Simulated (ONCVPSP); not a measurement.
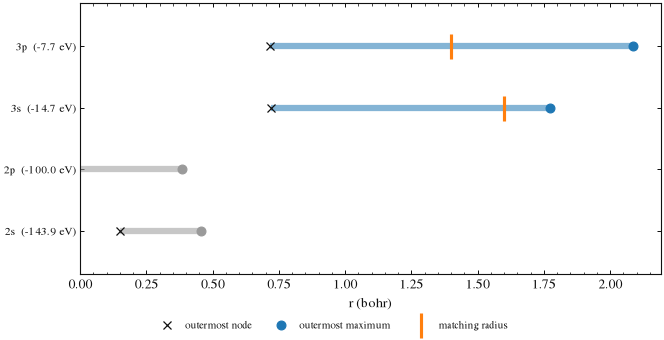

**Figure 1.** Outer shells of the all-electron reference atom: each bar runs from the outermost node (or the nucleus) to the outermost maximum of u(r); the tick is the radius chosen for the pseudo-wave. Shells without a tick have no pseudo-wave of their own. Levels, nodes and maxima are from ld1.x, scalar-relativistic.

- Radii against the shells: 3s: 1.60 bohr, between node and maximum; 3p: 1.40 bohr, between node and maximum.

Si: pseudopotential generation

Silicon (Si, Z = 14), core [Ne], reference valence 3s2 3p1.5 (an ion of charge +0.5), valence charge 4. Computed at this level: ONCV potential, PBE, scalar-relativistic, made with ONCVPSP 4.0.1.

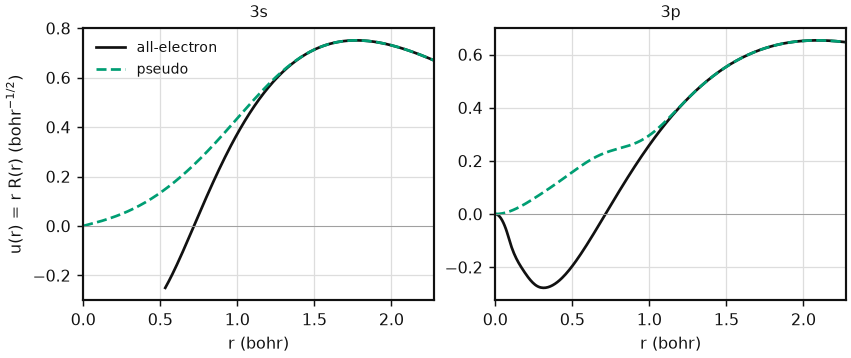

**Figure 2.** Partial waves u(r) = r R(r), all-electron (solid) and pseudo (dashed). The innermost oscillations of some all-electron curves aren't drawn. Reference configuration 3s2 3p1.5.

- Matching radii: 3s at 1.60 bohr; 3p at 1.40 bohr. The curves merge smoothly, so the plot gives these only roughly.
- Nodes of the pseudo-waves: 3s has no node; 3p has no node. The potential isn't sound: its ghost test gives GHOST(-) flagged for p at -99.9 eV; no localised positive-energy state flagged.

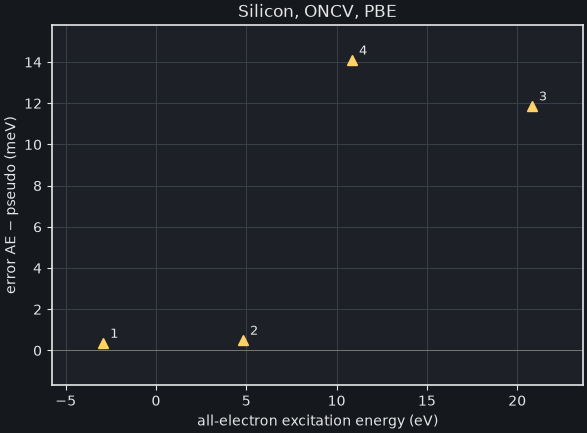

**Figure 3.** Errors, all-electron minus pseudo, of the energies of valence configurations relative to the unpolarised reference 3s2 3p1.5. Points: 1 = 3s2 3p2; 2 = 3s2 3p1; 3 = 3s2 3p0; 4 = 3s0 3p4.

- Worst configuration: 3s0 3p4 (neutral): the error is +14 meV on an all-electron energy of +10.86 eV relative to the reference, or 0.13 %.
- Configurations within 10 meV and within 50 meV: 2 and 4 of 4.
- Errors in meV: 3s2 3p2: +0.3; 3s2 3p1: +0.5; 3s2 3p0: +12; 3s0 3p4: +14.

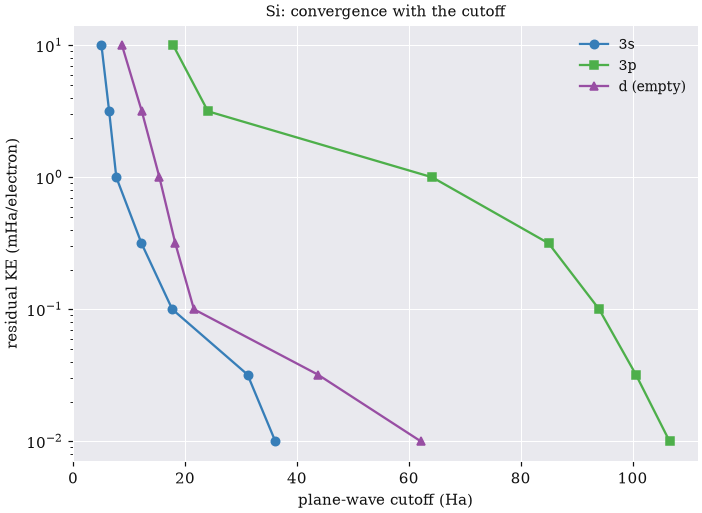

**Figure 4.** Residual kinetic energy of the pseudo-waves (the first of each channel, and further valence shells) beyond the plane-wave cutoff, as the generator prints it.

- Cutoffs for 1 mHa per electron: 3p: 64 Ha; d (empty): 15 Ha; 3s: 7.7 Ha.
- Cutoffs for the occupied states: 64 Ha for 1 mHa and 94 Ha for 0.1 mHa per electron. The first is set by 3p.
- Hardest wave at 1 mHa per electron: 3p, with rc = 1.40 bohr and qcut = 6.9 1/bohr. The optimisation minimises, but can't always remove, the kinetic energy above qcut²/2 = 23.8 Ha, and a larger rc would as a rule soften the wave at some cost in transferability.

Input and output of the run follow.

### Input file
```
# ATOM AND REFERENCE CONFIGURATION
# atsym  z   nc   nv     iexc    psfile
  Si 14.00    3    2        4      upf
#
#   n    l    f
    1    0    2.00
    2    0    2.00
    2    1    6.00
    3    0    2.00
    3    1    1.50
#
# PSEUDOPOTENTIAL AND OPTIMIZATION
# lmax
    2
#
#   l,   rc,      ep,       ncon, nbas, qcut
    0    1.60    0.00    4    7    3.90
    1    1.40    0.00    5    8    6.90
    2    1.75    0.12    5    8    6.40
#
# LOCAL POTENTIAL
# lloc, lpopt,  rc(5),   dvloc0
    4    3    1.40    3.00
#
# VANDERBILT-KLEINMAN-BYLANDER PROJECTORs
# l, nproj, debl
    0    1    0.70
    1    3    3.40
    2    2    0.70
#
# MODEL CORE CHARGE
# icmod, fcfact, rcfact
    1    0.25    0.00
#
# LOG DERIVATIVE ANALYSIS
# epsh1, epsh2, depsh
   -2.00    5.00    0.02
#
# OUTPUT GRID
# rlmax, drl
    6.00    0.01
#
# TEST CONFIGURATIONS
# ncnf
    4
# nvcnf
#   n    l    f
    2
    3    0    2.00
    3    1    2.00
#
    2
    3    0    2.00
    3    1    1.00
#
    2
    3    0    2.00
    3    1    0.00
#
    2
    3    0    0.00
    3    1    4.00
#
```

Run as:
```bash
oncvpsp.x < Si.dat > Si.out
```

### Log (extracts)
```
ONCVPSP  (Optimized Norm-Conservinng Vanderbilt PSeudopotential)
scalar-relativistic version 4.0.1

#   n    l    f        energy (Ha)
    1    0    2.00    -6.5797275E+01
    2    0    2.00    -5.2894040E+00
    2    1    6.00    -3.6748111E+00
    3    0    2.00    -5.4123268E-01
    3    1    1.50    -2.8211053E-01

Reference configufation results
  iterations    25
  all-electron total energy (Ha)   -2.89729458D+02

Begin loop to  construct optimized pseudo wave functions
and semi-local pseudopoentials for all angular momenta

Calculating optimized projector #   1

 for l=   0

    Fraction of norm inside rc  0.278321
    Optimizing pswf for qcut=   3.91 a_B^-1,  ecut=   7.65 Ha
    Residual kinetic energy error=  1.06D-03 Ha

    Energy error per electron        Cutoff
         Ha          eV             Ha
         0.01000     0.27211        5.06
         0.00100     0.02721        7.72
         0.00010     0.00272       17.72
         0.00001     0.00027       36.13

   Wellstate for l =  1  n =  5
     eigenvalue =   3.1179
     asymptotic potential =   3.6179
     half-point radius =  3.0726

   Wellstate for l =  1  n =  6
     eigenvalue =   6.5179
     asymptotic potential =   7.0179
     half-point radius =  2.8494

Calculating optimized projector #   1

 for l=   1

    Fraction of norm inside rc  0.100170
    Optimizing pswf for qcut=   6.90 a_B^-1,  ecut=  23.81 Ha
    Residual kinetic energy error=  3.30D-03 Ha

    Energy error per electron        Cutoff
         Ha          eV             Ha
         0.01000     0.27211       17.89
         0.00100     0.02721       64.18
         0.00010     0.00272       94.02
         0.00001     0.00027      106.61

Calculating optimized projector #   2

 for l=   1

    Fraction of norm inside rc  0.105597
    Optimizing pswf for qcut=   6.90 a_B^-1,  ecut=  23.81 Ha
    Residual kinetic energy error=  4.61D-02 Ha

    Energy error per electron        Cutoff
         Ha          eV             Ha
         0.01000     0.27211       52.14
         0.00100     0.02721      118.55
         0.00010     0.00272      135.95
         0.00001     0.00027      149.21

Calculating optimized projector #   3

 for l=   1

    Fraction of norm inside rc  0.067052
    Optimizing pswf for qcut=   6.90 a_B^-1,  ecut=  23.81 Ha
    Residual kinetic energy error=  1.79D-01 Ha

    Energy error per electron        Cutoff
         Ha          eV             Ha
         0.01000     0.27211       39.94
         0.00100     0.02721      147.67
         0.00010     0.00272      172.87
         0.00001     0.00027      188.42

   Wellstate for l =  2  n =  3
     eigenvalue =   0.1200
     asymptotic potential =   0.6200
     half-point radius =  4.5045

   Wellstate for l =  2  n =  4
     eigenvalue =   0.8200
     asymptotic potential =   1.3200
     half-point radius =  4.4328

Calculating optimized projector #   1

 for l=   2

    Fraction of norm inside rc  0.151256
    Optimizing pswf for qcut=   6.39 a_B^-1,  ecut=  20.41 Ha
    Residual kinetic energy error=  1.34D-04 Ha

    Energy error per electron        Cutoff
         Ha          eV             Ha
         0.01000     0.27211        8.73
         0.00100     0.02721       15.42
         0.00010     0.00272       21.59
         0.00001     0.00027       62.13

Calculating optimized projector #   2

 for l=   2

    Fraction of norm inside rc  0.212825
    Optimizing pswf for qcut=   6.39 a_B^-1,  ecut=  20.41 Ha
    Residual kinetic energy error=  4.82D-04 Ha

    Energy error per electron        Cutoff
         Ha          eV             Ha
         0.01000     0.27211       12.58
         0.00100     0.02721       18.72
         0.00010     0.00272       24.44
         0.00001     0.00027       54.25

Construct Vanderbilt / Kleinmman-Bylander projectors

B matrix Hermiticity error, ll=   1
   1   2   -1.1452E-04
   1   3    1.9177E-04
   2   3    1.5120E-04

  Orthonormal projector coefficients -3.7306E+01 -1.7183E+01  5.3817E+00

B matrix Hermiticity error, ll=   2
   1   2    1.3594E-05

  Orthonormal projector coefficients -6.6439E+00 -2.2009E+00

Model core correction analysis
  based on d2Exc/dn_idn_j

d2excae - all-electron derivatives

   -1.243472D-02   -6.479462D-03
   -7.305357D-03   -3.877861D-03

d2excps - pseudofunction derivatives with no core correction

   -1.659353D-02   -8.758828D-03
   -9.237569D-03   -5.533247D-03

rms 2nd derivative error    2.690954E-03

Polynomial model core charge

d2excps - pseudofunction derivatives with core correction

   -1.378066D-02   -7.083243D-03
   -7.909815D-03   -4.167943D-03

rms 2nd derivative error    8.101872E-04

Pseudoatom total energy   -3.665335

Diagnostic tests using Vanderbilt-Kleinman-Bylander pseudopotentials
  1 or more projectors used as specified by nproj input data

   l    rcore       rmatch      e in        delta e   norm test  slope test

   0   1.6062955   1.6550661  -0.5412327  -0.0000015   1.0000012   0.9999798

   1   1.4082179   1.4509745  -0.2821105   0.0000046   1.0000319   1.0000272
run_diag: lschvkbbe ERROR   2   2   1  60  3.11788947E+00  2.75610052E+00
   1   1.4082179   1.4509745   3.1178895  -0.3617889   0.9504206   1.4103844
run_diag: lschvkbbe ERROR   3   3   1  60  6.51788947E+00  5.81610052E+00
   1   1.4082179   1.4509745   6.5178895  -0.7017889   2.0289587   1.3512131

   2   1.7570946   1.8104438   0.1200000   0.0000065   1.0000402   1.0000402
   2   1.7570946   1.8104438   0.8200000   0.0000079   1.0000710   1.0000710

 Testing for bound ghosts
   n   l    E NL Schr. Eq   E Basis Diag.   E Cutoff

   1   0       -0.541234       -0.530745     48.24

       1                       -3.669499    197.67  WARNING - GHOST(-)
   2   1       -0.282106       -0.211729    197.67

 Testing for highly-localized positive-energy ghosts
       l    <radius>/rc     E Basis Diag.   E Cutoff

Test configuration 0

   n   l     f        eae           eps        diff
   1   0  2.0000  -65.79727539
   2   0  2.0000   -5.28940404
   2   1  6.0000   -3.67481114
   3   0  2.0000   -0.54123268   -0.54123416   -1.48D-06
   3   1  1.5000   -0.28211053   -0.28210588    4.65D-06

    Total energies and differences
      AE_ref= -2.89729458D+02  AE_tst= -2.89729458D+02  dif=  0.00D+00
      PS_ref= -3.66533542D+00  PS_tst= -3.66533542D+00  dif= -2.66D-15
      PSP excitation error=  2.66D-15

Test configuration 1

   n   l     f        eae           eps        diff
   1   0  2.0000  -65.63199305
   2   0  2.0000   -5.12654738
   2   1  6.0000   -3.51173570
   3   0  2.0000   -0.39736459   -0.39740857   -4.40D-05
   3   1  2.0000   -0.14998149   -0.15000618   -2.47D-05

    Total energies and differences
      AE_ref= -2.89729458D+02  AE_tst= -2.89836820D+02  dif= -1.07D-01
      PS_ref= -3.66533542D+00  PS_tst= -3.77271023D+00  dif= -1.07D-01
      PSP excitation error=  1.28D-05

Test configuration 2

   n   l     f        eae           eps        diff
   1   0  2.0000  -65.98789348
   2   0  2.0000   -5.47570426
   2   1  6.0000   -3.86146401
   3   0  2.0000   -0.69950321   -0.69936473    1.38D-04
   3   1  1.0000   -0.42834919   -0.42822742    1.22D-04

    Total energies and differences
      AE_ref= -2.89729458D+02  AE_tst= -2.89552380D+02  dif=  1.77D-01
      PS_ref= -3.66533542D+00  PS_tst= -3.48827549D+00  dif=  1.77D-01
      PSP excitation error=  1.83D-05

Test configuration 3

   n   l     f        eae           eps        diff
   1   0  2.0000  -66.43699071
   2   0  2.0000   -5.90942986
   2   1  6.0000   -4.29635628
   3   0  2.0000   -1.04868596   -1.04769428    9.92D-04

    Total energies and differences
      AE_ref= -2.89729458D+02  AE_tst= -2.88964655D+02  dif=  7.65D-01
      PS_ref= -3.66533542D+00  PS_tst= -2.90096778D+00  dif=  7.64D-01
      PSP excitation error=  4.36D-04

Test configuration 4

   n   l     f        eae           eps        diff
   1   0  2.0000  -65.75312061
   2   0  2.0000   -5.24419510
   2   1  6.0000   -3.62854235
   3   1  4.0000   -0.19105068   -0.19103541    1.53D-05

    Total energies and differences
      AE_ref= -2.89729458D+02  AE_tst= -2.89330472D+02  dif=  3.99D-01
      PS_ref= -3.66533542D+00  PS_tst= -3.26686679D+00  dif=  3.98D-01
      PSP excitation error=  5.18D-04
```

### Summary

- outcome: generated, with a ghost state
- cutoffs needed: 64 Ha and 94 Ha (the cutoffs at which the residual kinetic energy of the hardest occupied pseudo-wave falls to 1 and 0.1 mHa per electron)
- ghost test: GHOST(-) flagged for p at -99.9 eV; no localised positive-energy state flagged
- largest excitation error: +14 meV (all-electron minus pseudo) for 3s0 3p4, out of 4 test configurations
- rms error of d²Exc/dni dnj: 2.69 mHa without and 0.81 mHa with the model core
- range over which the phases arctan(r R′/R) at the test radius agree within 0.05 rad (a looser test near the poles than one of phase shifts): s: up to about 1.6 Ha; p: over the whole range computed; d: over the whole range computed; f: not judged, local potential alone
- hardware: 1 CPU thread, shared host
- wall time: 2.5 s

### Notes

The potential has a bound ghost state, so it can't be used as it stands. The scattering phases part by more than π/2 and stay apart in s from about 3.5 Ha: a level there is either far displaced or one that only the pseudo-atom has.
